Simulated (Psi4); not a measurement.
**Run report: CF$_{2}$NSi (charge +1), single-point calculation**

- system: CF$_{2}$NSi, charge +1
- method: B3LYP/6-31G*, RKS (Psi4 1.11)

The geometry is that of the parent species in another charge or spin state. The geometry comes from this level: PBE0-D4/def2-TZVP.

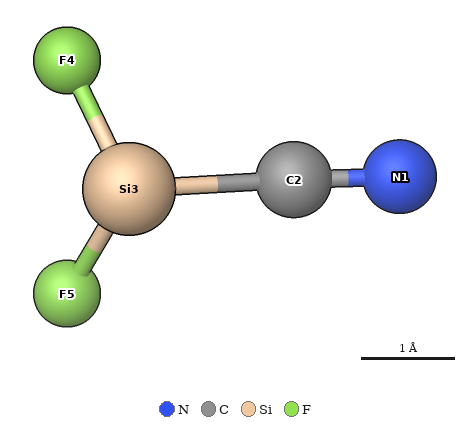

Figure 1. The input geometry (ball-and-stick view, seen at a tilt; atoms are numbered from 1 in the order of the input).

Input (calc.dat)
```
memory 2.2 GB

molecule {
  1 1
  N      2.69493843    -2.08587970     2.57815335
  C      1.40406651    -1.07034088     1.14800862
  Si    -0.36433920     0.40459036    -1.46170316
  F     -3.12863057    -0.72263127    -1.43146754
  F     -0.51192681     3.33517764    -0.91141491
  units au
  symmetry c1
}

set globals {
  basis 6-31G*
  reference rks
  puream true
  e_convergence 1e-09
  d_convergence 1e-08
  scf_type pk
  dft_radial_points 99
  dft_spherical_points 590
}

e, wfn = energy('b3lyp', return_wfn=True)
oeprop(wfn, 'QUADRUPOLE', 'MULLIKEN_CHARGES', 'MAYER_INDICES', title='B3LYP')
print_variables()
```

Hardware: 1 thread of Intel Xeon (Granite Rapids), 64 GiB of memory available, shared host.

Command:
```bash
psi4 -n 1 calc.dat calc.out
```

Log
```
Psi4 1.11 release

   => Loading Basis Set <=

    Name: 6-31G*
    Role: ORBITAL
    Keyword: BASIS

         ---------------------------------------------------------
                                   SCF
                              RKS Reference
                        1 Threads,   2098 MiB Core
         ---------------------------------------------------------

  ==> Geometry <==

    Molecular point group: c1
    Full point group: C1

    Geometry (in Bohr), charge = 1, multiplicity = 1:

       Center              X                  Y                   Z               Mass
    ------------   -----------------  -----------------  -----------------  -----------------
         N            2.964263364472    -2.291372652819     2.964411721942    14.003074004430
         C            1.673391444472    -1.275833832819     1.534266991942    12.000000000000
         SI          -0.095014265528     0.199097407181    -1.075444788058    27.976926534650
         F           -2.859305635528    -0.928124222819    -1.045209168058    18.998403162730
         F           -0.242601875528     3.129684687181    -0.525156538058    18.998403162730

  Running in c1 symmetry.

  Rotational constants: A =      0.24109  B =      0.10108  C =      0.07582 [cm^-1]
  Rotational constants: A =   7227.81045  B =   3030.17757  C =   2273.13906 [MHz]
  Nuclear repulsion =  200.026103029571544

  Charge       = 1
  Multiplicity = 1
  Electrons    = 44
  Nalpha       = 22
  Nbeta        = 22

  ==> Algorithm <==

  SCF Algorithm Type is PK.
  DIIS enabled.
  MOM disabled.
  Fractional occupation disabled.
  Guess Type is SAD.
  Energy threshold   = 1.00e-09
  Density threshold  = 1.00e-08
  Integral threshold = 1.00e-12

  ==> Primary Basis <==

  Basis Set: 6-31G*
    Blend: 6-31G*
    Number of shells: 32
    Number of basis functions: 74
    Number of Cartesian functions: 79
    Spherical Harmonics?: true
    Max angular momentum: 2

  ==> DFT Potential <==

   => LibXC <=

    Version 7.1.2

   => Composite Functional: B3LYP <=

    B3LYP Hyb-GGA Exchange-Correlation Functional

    Deriv               =              1
    GGA                 =           TRUE
    Meta                =          FALSE

    Exchange Hybrid     =           TRUE
    MP2 Hybrid          =          FALSE

   => Exchange Functionals <=

    0.0800   Slater exchange
    0.7200         Becke 88

   => Exact (HF) Exchange <=

    0.2000               HF

   => Correlation Functionals <=

    0.1900   Vosko, Wilk & Nusair (VWN5_RPA)
    0.8100   Lee, Yang & Parr

   => LibXC Density Thresholds  <==

    XC_HYB_GGA_XC_B3LYP:  1.00E-15

   => Molecular Quadrature <=

    Radial Scheme          =       TREUTLER
    Pruning Scheme         =           NONE
    Nuclear Scheme         =       TREUTLER

    Blocking Scheme        =         OCTREE
    BS radius alpha        =              1
    Pruning alpha          =              1
    Radial Points          =             99
    Spherical Points       =            590
    Total Points           =         280257
    Total Blocks           =           2088
    Max Points             =            256
    Max Functions          =             72
    Weights Tolerance      =       1.00E-15

  ==> Integral Setup <==

  Using in-core PK algorithm.
   Calculation information:
      Number of atoms:                   5
      Number of AO shells:              32
      Number of primitives:             87
      Number of atomic orbitals:        79
      Number of basis functions:        74

      Integral cutoff                 1.00e-12
      Number of threads:                 1

  Performing in-core PK
  Using 7703400 doubles for integral storage.
  We computed 119306 shell quartets total.
  Whereas there are 139656 unique shell quartets.

  ==> DiskJK: Disk-Based J/K Matrices <==

    J tasked:                  Yes
    K tasked:                  Yes
    wK tasked:                  No
    Memory [MiB]:             1110
    Schwarz Cutoff:          1E-12

  Cached 100.0% of DFT collocation blocks in 0.452 [GiB].

  Minimum eigenvalue in the overlap matrix is 3.9084064542E-03.
  Reciprocal condition number of the overlap matrix is 1.0253872518E-03.
    Using symmetric orthogonalization.

  ==> Pre-Iterations <==

  SCF Guess: Superposition of Atomic Densities via on-the-fly atomic UHF (no occupation information).

   -------------------------
    Irrep   Nso     Nmo
   -------------------------
     A         74      74
   -------------------------
    Total      74      74
   -------------------------

  ==> Iterations <==

                        Total Energy        Delta E     RMS |[F,P]|

   @RKS iter SAD:  -581.34902331950786   -5.81349e+02   0.00000e+00
   @RKS iter   1:  -581.47267772496298   -1.23654e-01   8.93878e-03 DIIS/ADIIS
   @RKS iter   2:  -578.61939183861421    2.85329e+00   2.59794e-02 DIIS/ADIIS
   @RKS iter   3:  -581.55336075285641   -2.93397e+00   7.92803e-03 DIIS/ADIIS
   @RKS iter   4:  -581.68986453308980   -1.36504e-01   1.18152e-03 DIIS/ADIIS
   @RKS iter   5:  -581.69555471097840   -5.69018e-03   4.36327e-04 DIIS/ADIIS
   @RKS iter   6:  -581.69609970492309   -5.44994e-04   2.35561e-04 DIIS/ADIIS
   @RKS iter   7:  -581.69621399065045   -1.14286e-04   8.30943e-05 DIIS
   @RKS iter   8:  -581.69623892383015   -2.49332e-05   8.06237e-06 DIIS
   @RKS iter   9:  -581.69623916072953   -2.36899e-07   1.15316e-06 DIIS
   @RKS iter  10:  -581.69623916769058   -6.96105e-09   2.89282e-07 DIIS
   @RKS iter  11:  -581.69623916835087   -6.60293e-10   8.74598e-08 DIIS
   @RKS iter  12:  -581.69623916839521   -4.43379e-11   4.26130e-08 DIIS
   @RKS iter  13:  -581.69623916839805   -2.84217e-12   1.49653e-08 DIIS
   @RKS iter  14:  -581.69623916839919   -1.13687e-12   1.47567e-09 DIIS
  Energy and wave function converged.

  ==> Post-Iterations <==

   Electrons on quadrature grid:
      Ntotal   =   43.9999963673 ; deviation = -3.633e-06

    Orbital Energies [Eh]
    ---------------------

    Doubly Occupied:

       1A    -66.593301     2A    -25.003752     3A    -25.003723
       4A    -14.625535     5A    -10.487458     6A     -5.732308
       7A     -4.094855     8A     -4.090278     9A     -4.088609
      10A     -1.500740    11A     -1.481844    12A     -1.173422
      13A     -0.891427    14A     -0.798847    15A     -0.784459
      16A     -0.750300    17A     -0.722710    18A     -0.718294
      19A     -0.706965    20A     -0.616911    21A     -0.605246
      22A     -0.604726

    Virtual:

      23A     -0.474059    24A     -0.287964    25A     -0.274234
      26A     -0.157710    27A     -0.145253    28A     -0.129975
      29A     -0.088609    30A     -0.031764    31A      0.042563
      32A      0.043779    33A      0.249271    34A      0.253156
      35A      0.288820    36A      0.312812    37A      0.396380
      38A      0.399786    39A      0.457899    40A      0.469438
      41A      0.596409    42A      0.603956    43A      0.639343
      44A      0.655026    45A      0.865561    46A      0.969412
      47A      0.977900    48A      0.985754    49A      1.058431
      50A      1.073098    51A      1.090098    52A      1.259480
      53A      1.261050    54A      1.294586    55A      1.311852
      56A      1.351885    57A      1.437732    58A      1.540732
      59A      1.545045    60A      1.550910    61A      1.567966
      62A      1.581735    63A      1.595899    64A      1.704976
      65A      1.708224    66A      1.740693    67A      1.753770
      68A      1.932574    69A      2.327203    70A      2.355974
      71A      2.372644    72A      2.542679    73A      2.669680
      74A      2.772252

    Final Occupation by Irrep:
              A
    DOCC [    22 ]
    NA   [    22 ]
    NB   [    22 ]

  @RKS Final Energy:  -581.69623916839919

   => Energetics <=

    Nuclear Repulsion Energy =            200.0261030295715443
    One-Electron Energy =               -1190.1812361597865220
    Two-Electron Energy =                 451.9202373703332114
    DFT Exchange-Correlation Energy =     -43.4613434085174077
    Empirical Dispersion Energy =           0.0000000000000000
    VV10 Nonlocal Energy =                  0.0000000000000000
    Total Energy =                       -581.6962391683991882

Computation Completed

Properties will be evaluated at   0.000000,   0.000000,   0.000000 [a0]

Properties computed using the SCF density matrix

 Multipole Moments:

 ------------------------------------------------------------------------------------
     Multipole            Electronic (a.u.)      Nuclear  (a.u.)        Total (a.u.)
 ------------------------------------------------------------------------------------

 L = 1.  Multiply by 2.5417464519 to convert [e a0] to [Debye]
 Dipole X            :         -1.1312574            1.5428249            0.4115675
 Dipole Y            :          1.0332394           -1.0932037           -0.0599643
 Dipole Z            :         -2.3699861            0.7669656           -1.6030205
 Magnitude           :                                                    1.6560973

 ------------------------------------------------------------------------------------

	total time  =          6 seconds =       0.10 minutes

Properties will be evaluated at   0.000000,   0.000000,   0.000000 [a0]

Properties computed using the B3LYP density matrix

 Multipole Moments:

 ------------------------------------------------------------------------------------
     Multipole            Electronic (a.u.)      Nuclear  (a.u.)        Total (a.u.)
 ------------------------------------------------------------------------------------

 L = 1.  Multiply by 2.5417464519 to convert [e a0] to [Debye]
 Dipole X            :         -1.1312574            1.5428249            0.4115675
 Dipole Y            :          1.0332394           -1.0932037           -0.0599643
 Dipole Z            :         -2.3699861            0.7669656           -1.6030205
 Magnitude           :                                                    1.6560973

 L = 2.  Multiply by 1.3450342976 to convert [e a0^2] to [Debye ang]
 Quadrupole XX       :       -173.8979472          152.5461821          -21.3517651
 Quadrupole XY       :         43.4200790          -43.5695689           -0.1494899
 Quadrupole XZ       :       -107.5233578          106.3899992           -1.1333587
 Quadrupole YY       :       -164.7196641          142.9812565          -21.7384076
 Quadrupole YZ       :         68.5553343          -68.3518917            0.2034425
 Quadrupole ZZ       :       -121.8384022          104.1444145          -17.6939877
 Traceless XX        :        -20.4126093           19.3222311           -1.0903783
 Traceless YY        :        -11.2343263            9.7573055           -1.4770208
 Traceless ZZ        :         31.6469356          -29.0795365            2.5673991

 ------------------------------------------------------------------------------------
  Mulliken Charges: (a.u.)
   Center  Symbol    Alpha    Beta     Spin     Total
       1     N     3.51081  3.51081  0.00000 -0.02162
       2     C     2.95088  2.95088  0.00000  0.09825
       3    SI     6.30860  6.30860  0.00000  1.38280
       4     F     4.61486  4.61486  0.00000 -0.22971
       5     F     4.61486  4.61486  0.00000 -0.22971

   Total alpha = 22.00000, Total beta = 22.00000, Total charge =  1.00000

  Mayer Bond Indices:

  Irrep: 1 Size: 5 x 5

                 1                   2                   3                   4                   5

    1     0.00000000000000     2.65878490578920     0.14967444961382     0.01903609805172     0.01903571187089
    2     2.65878490578920     0.00000000000000     1.02590243927204     0.02980441950122     0.02980303895067
    3     0.14967444961382     1.02590243927204     0.00000000000000     1.17951854161605     1.17951959284116
    4     0.01903609805172     0.02980441950122     1.17951854161605     0.00000000000000     0.03264687621464
    5     0.01903571187089     0.02980303895067     1.17951959284116     0.03264687621464     0.00000000000000

  Atomic Valences:

 #  #
 Irrep: 1
      1:    2.846531165325621
      2:    3.744294803513140
      3:    3.534615023343068
      4:    1.261005935383634
      5:    1.261005219877356

  Variable Map:
  ----------------------------------------------------------------------------
  "CURRENT ENERGY"              =>    -581.696239168399
  "CURRENT REFERENCE ENERGY"    =>    -581.696239168399
  "DD SOLVATION ENERGY"         =>       0.000000000000
  "DFT FUNCTIONAL TOTAL ENERGY" =>    -581.696239168399
  "DFT TOTAL ENERGY"            =>    -581.696239168399
  "DFT VV10 ENERGY"             =>       0.000000000000
  "DFT XC ENERGY"               =>     -43.461343408517
  "GRID ELECTRONS ALPHA"        =>      21.999998183670
  "GRID ELECTRONS BETA"         =>      21.999998183670
  "GRID ELECTRONS TOTAL"        =>      43.999996367340
  "NUCLEAR REPULSION ENERGY"    =>     200.026103029572
  "ONE-ELECTRON ENERGY"         =>   -1190.181236159787
  "PCM POLARIZATION ENERGY"     =>       0.000000000000
  "PE ENERGY"                   =>       0.000000000000
  "SCF ITERATION ENERGY"        =>    -581.696239168399
  "SCF ITERATIONS"              =>      14.000000000000
  "SCF TOTAL ENERGY"            =>    -581.696239168399
  "TWO-ELECTRON ENERGY"         =>     451.920237370333
  "XC GRID RADIAL POINTS"       =>      99.000000000000
  "XC GRID SPHERICAL POINTS"    =>     590.000000000000
  "XC GRID TOTAL POINTS"        =>  280257.000000000000

  Array Variable Map:
  ----------------------------------------------------------------------------
  "B3LYP DIPOLE"                =>       0.411567546185 ... -1.603020524016 1 by 3
  "B3LYP QUADRUPOLE"            =>     -21.351765098944 ... -17.693987748328 1 by 6
  "CURRENT DIPOLE"              =>       0.411567546185 ... -1.603020524016 1 by 3
  "SCF DIPOLE"                  =>       0.411567546185 ... -1.603020524016 1 by 3
  "SCF TOTAL ENERGIES"          =>    -581.349023319508 ... -581.696239168399 1 by 15

    Psi4 run time: 0:00:05.68
```

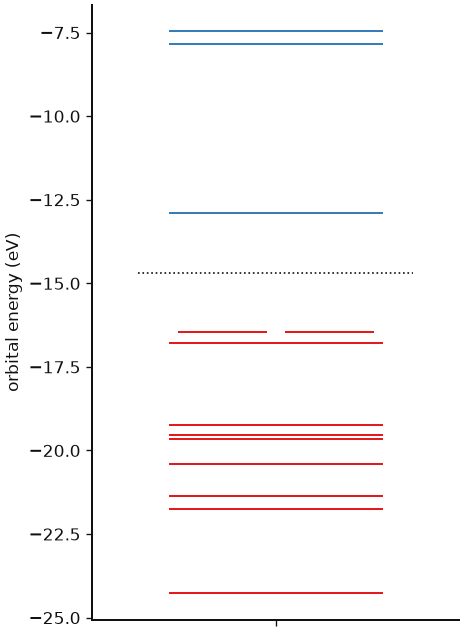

Figure 2. Orbital energies near the frontier; the dotted line parts filled from empty levels, and levels within 0.02 eV of each other stand side by side. Highest filled −16.46 eV, lowest empty −12.90 eV, 3.56 eV apart.

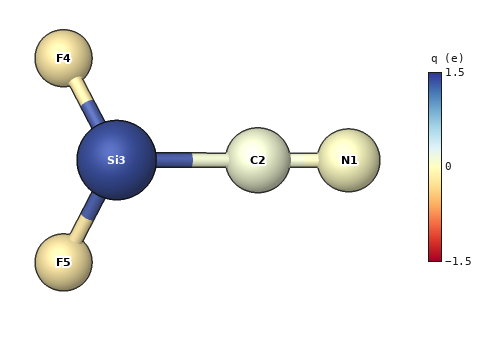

Figure 3. Mulliken charges, as the colour of each atom (ball-and-stick view, seen on its broad side; atoms are numbered from 1 in the order of the input). By element: N −0.02, C +0.10, Si +1.38 and F −0.23 e.

Summary

```json
{"quantity": "outcome", "value": "converged"}
{"quantity": "total energy", "value": "−581.696239 hartree"}
{"quantity": "basis functions", "value": "74"}
{"quantity": "HOMO", "value": "−16.46 eV"}
{"quantity": "LUMO", "value": "−12.90 eV"}
{"quantity": "wall time", "value": "6.6 s"}
{"quantity": "peak memory", "value": "0.74 GiB"}
```
